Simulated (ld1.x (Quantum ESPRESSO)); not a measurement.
## Pseudopotential generation: Ac (part 2 of 2)

The same run, continued: actinium (Ac, Z = 89), core [Xe] 4f14 5d10 6s2, reference valence 5f0 6p6 6d1 7s1 7p0 (an ion of charge +1), valence charge 9. Method: PAW potential, PBEsol, fully relativistic, made with ld1.x (Quantum ESPRESSO) 7.5.

**The program's output, continued**
```
     The PAW descreened D coefficients (US)
    -8.53691    15.98781     0.00000     0.00000     0.00000     0.00000
     0.00000     0.00000     0.00000     0.00000     0.00000     0.00000
     0.00000     0.00000
    15.98781   -31.76758     0.00000     0.00000     0.00000     0.00000
     0.00000     0.00000     0.00000     0.00000     0.00000     0.00000
     0.00000     0.00000
     0.00000     0.00000    -0.69366     0.00000     0.66391     0.00000
     0.00000     0.00000     0.00000     0.00000     0.00000     0.00000
     0.00000     0.00000
     0.00000     0.00000     0.00000    -0.87882     0.00000     0.49917
     0.00000     0.00000     0.00000     0.00000     0.00000     0.00000
     0.00000     0.00000
     0.00000     0.00000     0.66391     0.00000    -0.19005     0.00000
     0.00000     0.00000     0.00000     0.00000     0.00000     0.00000
     0.00000     0.00000
     0.00000     0.00000     0.00000     0.49917     0.00000     0.05994
     0.00000     0.00000     0.00000     0.00000     0.00000     0.00000
     0.00000     0.00000
     0.00000     0.00000     0.00000     0.00000     0.00000     0.00000
    -0.13744     0.00000     0.59543     0.00000     0.00000     0.00000
     0.00000     0.00000
     0.00000     0.00000     0.00000     0.00000     0.00000     0.00000
     0.00000    -0.20999     0.00000     0.52936     0.00000     0.00000
     0.00000     0.00000
     0.00000     0.00000     0.00000     0.00000     0.00000     0.00000
     0.59543     0.00000     0.31845     0.00000     0.00000     0.00000
     0.00000     0.00000
     0.00000     0.00000     0.00000     0.00000     0.00000     0.00000
     0.00000     0.52936     0.00000     0.34486     0.00000     0.00000
     0.00000     0.00000
     0.00000     0.00000     0.00000     0.00000     0.00000     0.00000
     0.00000     0.00000     0.00000     0.00000    -5.16262     0.00000
     1.04859     0.00000
     0.00000     0.00000     0.00000     0.00000     0.00000     0.00000
     0.00000     0.00000     0.00000     0.00000     0.00000    -5.05974
     0.00000    -3.85832
     0.00000     0.00000     0.00000     0.00000     0.00000     0.00000
     0.00000     0.00000     0.00000     0.00000     1.04859     0.00000
    -0.22117     0.00000
     0.00000     0.00000     0.00000     0.00000     0.00000     0.00000
     0.00000     0.00000     0.00000     0.00000     0.00000    -3.85832
     0.00000   -16.22466

     ------------------- End of pseudopotential generation -------------------

     --------------------------- All-electron run ----------------------------

     Ac
     dirac relativistic calculation

     atomic number is 89.00
     dft = SLA  PW   PSX  PSC   lsd =0 sic =0 latt =0  beta=0.20 tr2=1.0E-14
     Exchange-correlation=  SLA  PW   PSX  PSC
                           (   1   4  10   8   0   0   0)
     mesh =1289 r(mesh) = 100.62127 a.u. xmin = -7.00 dx = 0.01250
     1 Ry =  13.60569312 eV, c = 137.03599908

     n l j   nl                  e(Ry)          e(Ha)          e(eV)
     Spin orbit split results
     1 0 0.5 1S 1( 2.00)     -7854.2204     -3927.1102   -106862.1127
     2 0 0.5 2S 1( 2.00)     -1448.7220      -724.3610    -19710.8671
     2 1 0.5 2P 1( 2.00)     -1395.2481      -697.6241    -18983.3177
     2 1 1.5 2P 1( 4.00)     -1156.3968      -578.1984    -15733.5797
     3 0 0.5 3S 1( 2.00)      -361.4767      -180.7384     -4918.1412
     3 1 0.5 3P 1( 2.00)      -337.2539      -168.6270     -4588.5733
     3 1 1.5 3P 1( 4.00)      -282.7164      -141.3582     -3846.5522
     4 0 0.5 4S 1( 2.00)       -90.0837       -45.0418     -1225.6509
     4 1 0.5 4P 1( 2.00)       -79.3015       -39.6508     -1078.9521
     4 1 1.5 4P 1( 4.00)       -65.3238       -32.6619      -888.7760
     3 2 1.5 3D 1( 4.00)      -243.9798      -121.9899     -3319.5147
     3 2 2.5 3D 1( 6.00)      -232.7315      -116.3658     -3166.4738
     5 0 0.5 5S 1( 2.00)       -19.6490        -9.8245      -267.3389
     5 1 0.5 5P 1( 2.00)       -15.5926        -7.7963      -212.1483
     5 1 1.5 5P 1( 4.00)       -12.4498        -6.2249      -169.3884
     4 2 1.5 4D 1( 4.00)       -48.0396       -24.0198      -653.6123
     4 2 2.5 4D 1( 6.00)       -45.4496       -22.7248      -618.3740
     6 0 0.5 6S 1( 2.00)        -3.3951        -1.6976       -46.1927
     5 2 1.5 5D 1( 4.00)        -6.5519        -3.2760       -89.1436
     5 2 2.5 5D 1( 6.00)        -6.0975        -3.0488       -82.9607
     4 3 2.5 4F 1( 6.00)       -22.7927       -11.3964      -310.1107
     4 3 3.5 4F 1( 8.00)       -22.1404       -11.0702      -301.2352
     6 1 0.5 6P 1( 2.00)        -2.2708        -1.1354       -30.8952
     6 1 1.5 6P 1( 4.00)        -1.7734        -0.8867       -24.1289
     5 3 2.5 5F 1( 0.00)        -0.4254        -0.2127        -5.7872
     5 3 3.5 5F 1( 0.00)        -0.3925        -0.1962        -5.3402
     6 2 1.5 6D 1( 0.40)        -0.5689        -0.2845        -7.7407
     6 2 2.5 6D 1( 0.60)        -0.5349        -0.2675        -7.2780
     7 0 0.5 7S 1( 1.00)        -0.6397        -0.3198        -8.7029
     7 1 0.5 7P 1( 0.00)        -0.4213        -0.2106        -5.7315
     7 1 1.5 7P 1( 0.00)        -0.3611        -0.1806        -4.9137
     Averaged results
     1 0     1S 1( 2.00)     -7854.2204     -3927.1102   -106862.1127
     2 0     2S 1( 2.00)     -1448.7220      -724.3610    -19710.8671
     2 1     2P 1( 6.00)     -1236.0139      -618.0069    -16816.8257
     3 0     3S 1( 2.00)      -361.4767      -180.7384     -4918.1412
     3 1     3P 1( 6.00)      -300.8956      -150.4478     -4093.8925
     4 0     4S 1( 2.00)       -90.0837       -45.0418     -1225.6509
     4 1     4P 1( 6.00)       -69.9831       -34.9915      -952.1680
     3 2     3D 1(10.00)      -237.2309      -118.6154     -3227.6902
     5 0     5S 1( 2.00)       -19.6490        -9.8245      -267.3389
     5 1     5P 1( 6.00)       -13.4974        -6.7487      -183.6417
     4 2     4D 1(10.00)       -46.4856       -23.2428      -632.4693
     6 0     6S 1( 2.00)        -3.3951        -1.6976       -46.1927
     5 2     5D 1(10.00)        -6.2793        -3.1396       -85.4339
     4 3     4F 1(14.00)       -22.4200       -11.2100      -305.0390
     6 1     6P 1( 6.00)        -1.9392        -0.9696       -26.3843
     5 3     5F 1( 0.00)        -0.4066        -0.2033        -5.5318
     6 2     6D 1( 1.00)        -0.5485        -0.2743        -7.4631
     7 0     7S 1( 1.00)        -0.6397        -0.3198        -8.7029
     7 1     7P 1( 0.00)        -0.3812        -0.1906        -5.1863

     final scf error:  8.0E-15 reached in  27 iterations

     Etot =  -51558.733972 Ry,  -25779.366986 Ha, -701492.312231 eV

     Ekin =   62183.516397 Ry,   31091.758199 Ha,  846049.841412 eV
     Encl = -132191.039951 Ry,  -66095.519976 Ha,-1798550.723186 eV
     Eh   =   19336.519195 Ry,    9668.259598 Ha,  263086.746239 eV
     Exc  =    -887.729613 Ry,    -443.864807 Ha,  -12078.176696 eV

     normalization and overlap integrals

     s(1S/1S) =  1.000000  <r> =   0.0143  <r2> =    0.0003  r(max) =   0.0086
     s(2S/2S) =  1.000000  <r> =   0.0594  <r2> =    0.0043  r(max) =   0.0510
     s(2P/2P) =  1.000000  <r> =   0.0483  <r2> =    0.0030  r(max) =   0.0373
     s(2P/2P) =  1.000000  <r> =   0.0582  <r2> =    0.0041  r(max) =   0.0456
     s(3S/3S) =  1.000000  <r> =   0.1546  <r2> =    0.0275  r(max) =   0.1439
     s(3P/3P) =  1.000000  <r> =   0.1455  <r2> =    0.0248  r(max) =   0.1335
     s(3P/3P) =  1.000000  <r> =   0.1633  <r2> =    0.0310  r(max) =   0.1513
     s(4S/4S) =  1.000000  <r> =   0.3375  <r2> =    0.1288  r(max) =   0.3203
     s(4P/4P) =  1.000000  <r> =   0.3366  <r2> =    0.1291  r(max) =   0.3163
     s(4P/4P) =  1.000000  <r> =   0.3725  <r2> =    0.1577  r(max) =   0.3495
     s(3D/3D) =  1.000000  <r> =   0.1411  <r2> =    0.0234  r(max) =   0.1164
     s(3D/3D) =  1.000000  <r> =   0.1463  <r2> =    0.0250  r(max) =   0.1208
     s(5S/5S) =  1.000000  <r> =   0.7146  <r2> =    0.5711  r(max) =   0.6780
     s(5P/5P) =  1.000000  <r> =   0.7478  <r2> =    0.6282  r(max) =   0.6951
     s(5P/5P) =  1.000000  <r> =   0.8282  <r2> =    0.7701  r(max) =   0.7683
     s(4D/4D) =  1.000000  <r> =   0.3711  <r2> =    0.1588  r(max) =   0.3409
     s(4D/4D) =  1.000000  <r> =   0.3820  <r2> =    0.1681  r(max) =   0.3495
     s(6S/6S) =  1.000000  <r> =   1.6015  <r2> =    2.8652  r(max) =   1.4716
     s(5D/5D) =  1.000000  <r> =   0.9451  <r2> =    1.0160  r(max) =   0.8491
     s(5D/5D) =  1.000000  <r> =   0.9747  <r2> =    1.0810  r(max) =   0.8705
     s(4F/4F) =  1.000000  <r> =   0.3761  <r2> =    0.1666  r(max) =   0.3009
     s(4F/4F) =  1.000000  <r> =   0.3817  <r2> =    0.1714  r(max) =   0.3046
     s(6P/6P) =  1.000000  <r> =   1.8051  <r2> =    3.6624  r(max) =   1.6062
     s(6P/6P) =  1.000000  <r> =   2.0396  <r2> =    4.6801  r(max) =   1.7974
     s(5F/5F) =  1.000000  <r> =   1.9011  <r2> =    4.6959  r(max) =   1.2509
     s(5F/5F) =  1.000000  <r> =   1.9800  <r2> =    5.1322  r(max) =   1.2826
     s(6D/6D) =  1.000000  <r> =   3.1167  <r2> =   11.2350  r(max) =   2.5190
     s(6D/6D) =  1.000000  <r> =   3.2483  <r2> =   12.2004  r(max) =   2.6153
     s(7S/7S) =  1.000000  <r> =   3.9954  <r2> =   17.8276  r(max) =   3.5746
     s(7P/7P) =  1.000000  <r> =   4.8580  <r2> =   26.4351  r(max) =   4.3118
     s(7P/7P) =  1.000000  <r> =   5.4070  <r2> =   32.7059  r(max) =   4.8253

     ------------------------ End of All-electron run ------------------------

     Computing logarithmic derivative in   4.97852

       Warning: n=1, l=0 expected 0 nodes, found 1
       Setting wfc to zero for this iteration
       (This warning will only be printed once per wavefunction)

       Zero norm: self consistency problem; state:  7 (l=  0, j=0.5)

       Warning: n=2, l=1 expected 0 nodes, found 1
       Setting wfc to zero for this iteration
       (This warning will only be printed once per wavefunction)

       Warning: n=3, l=2 expected 0 nodes, found 1
       Setting wfc to zero for this iteration
       (This warning will only be printed once per wavefunction)

       Zero norm: self consistency problem; state:  7 (l=  0, j=0.5)
       Zero norm: self consistency problem; state:  4 (l=  1, j=1.5)
       Zero norm: self consistency problem; state:  5 (l=  2, j=1.5)
       Zero norm: self consistency problem; state:  6 (l=  2, j=2.5)
       Zero norm: self consistency problem; state:  7 (l=  0, j=0.5)

 %%%%%%%%%%%%%%%%%%%%%%%%%%%%%%%%%%%%%%%%%%%%%%%%%%%%%%%%%%%%%%%%%%%%%%%%%%%%%%
     Error in routine new_paw_hamiltonian (1):
     negative rho
 %%%%%%%%%%%%%%%%%%%%%%%%%%%%%%%%%%%%%%%%%%%%%%%%%%%%%%%%%%%%%%%%%%%%%%%%%%%%%%

     stopping ...
```

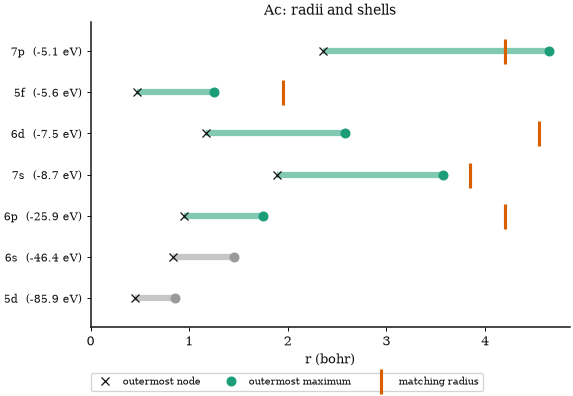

Outer shells of the all-electron reference atom: each bar runs from the outermost node (or the nucleus) to the outermost maximum of u(r); the tick is the radius chosen for the pseudo-wave. Shells without a tick have no pseudo-wave of their own. Levels, nodes and maxima are from ld1.x, scalar-relativistic.

- Radii against the shells: 6p: 4.20 bohr, outside the maximum; 7s: 3.85 bohr, outside the maximum; 6d: 4.55 bohr, outside the maximum; 5f: 1.95 bohr, outside the maximum; 7p: 4.20 bohr, between node and maximum.

Outcome of the run: ended with an error.

Run time: the calculation behind this lasted 2.1 s of wall time on one thread (processor not recorded).
